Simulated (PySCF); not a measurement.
C₅H₁₆O₂Si₃

The calculation's input:

```
{"job": {"xc": "PBE0", "basis": "6-31G*", "kind": "nmr", "pop": true}, "charge": 0, "multiplicity": 1}
C      2.360178     1.108170    -0.419806
C      2.275608     0.348845    -1.501404
Si     1.483799    -1.360084    -1.550360
O      0.893686    -1.782395    -0.102634
Si     0.163909    -1.575249     1.329514
C     -1.077221    -2.982783     1.560618
O     -0.589049    -0.142794     1.387027
Si    -1.502090     1.080858     0.816724
C     -1.572885     1.047922    -1.080311
C     -0.723271     2.698566     1.436640
H      1.954980     0.777253     0.523123
H      2.827255     2.082924    -0.421874
H      2.695897     0.723237    -2.428364
H      0.373587    -1.379204    -2.509505
H      2.482083    -2.394109    -1.836375
H      1.215851    -1.482348     2.336304
H     -0.582376    -3.948580     1.550795
H     -1.598555    -2.887131     2.507677
H     -1.824789    -2.986872     0.771529
H     -2.831966     0.858134     1.404459
H     -0.587598     1.207474    -1.511330
H     -1.932921     0.088573    -1.440013
H     -2.233849     1.815921    -1.470600
H     -0.572967     2.676906     2.511849
H      0.242710     2.881844     0.973963
H     -1.361053     3.547540     1.210832
```

Launched as:

```sh
OMP_NUM_THREADS=1 python ens_run.py task.json out
```

Geometry: GFN2-xTB.

The calculation used PBE0/6-31G*, SCF density, gas phase, non-relativistic (PySCF 2.14.0).

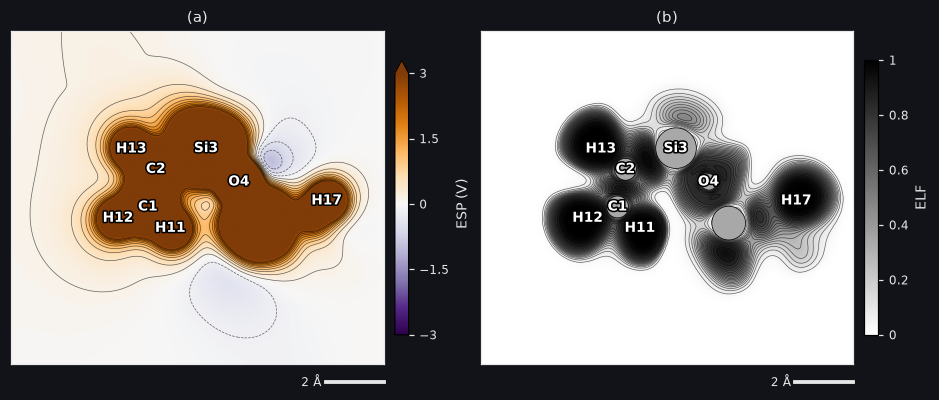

Figure 1. (a) electrostatic potential; (b) electron localisation function on the plane of atoms C2, Si3 and O4. Grey discs cover the atomic cores in the ELF map.

> Read the bonding off the picture.

- The plane passes through C, Si, O and H nuclei.
- C–C (1.32 Å): the ELF peaks at about 0.90 between the atoms; a multiple bond.
- Si–O (1.62 Å): the ELF peaks at about 0.85 between the atoms, as expected for a short, strongly polar bond.
- C–Si (1.88 Å): the ELF peaks at about 0.95 between the atoms, as expected for a covalent bond.
- C–H (1.08 Å): the ELF climbs to about 1 towards the hydrogen, as it does in any bond to H; an ordinary covalent bond to hydrogen.
- The ELF also peaks beside O4, away from the bonds: lone-pair regions.
- In this plane, outside the dense part of the molecule, the potential is most negative (−1.0 V) near O4.

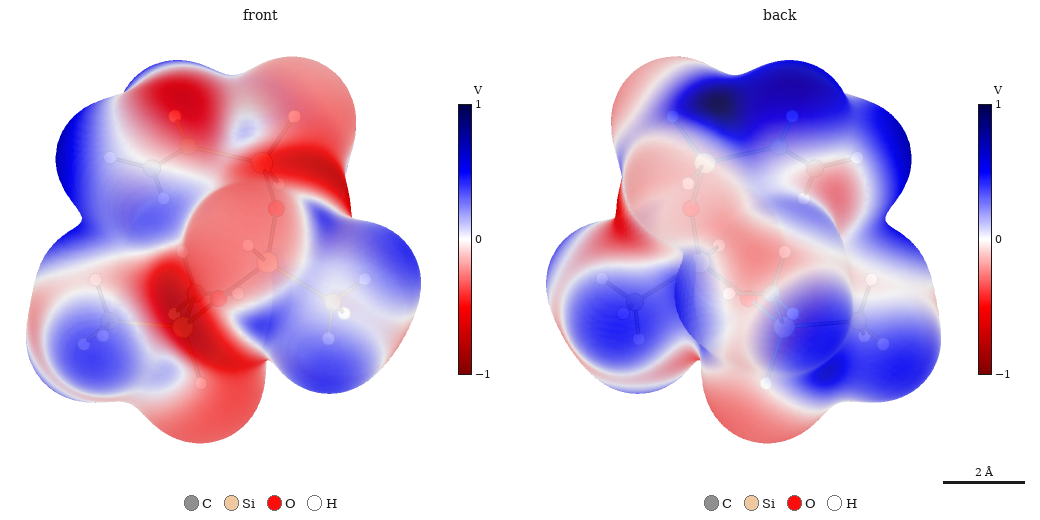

Figure 2. The electrostatic potential painted on the density surface at 0.001 e/bohr³, seen from the front and from behind; the colour scale runs from red (negative) to blue (positive).

> Where is the surface potential most negative and most positive?

The most negative region (about −0.7 V, or −16 kcal/mol for a unit charge) lies over O4 and O7, the most positive (about +0.8 V, or +18 kcal/mol for a unit charge) over Si3.

Time and hardware: the PBE0/6-31G* NMR shielding run behind this (26 atoms in its input) needed 69 s of wall time on one thread of Arm Neoverse V1, with a peak memory of 0.96 GiB. The host was shared with other jobs, which can slow a run.
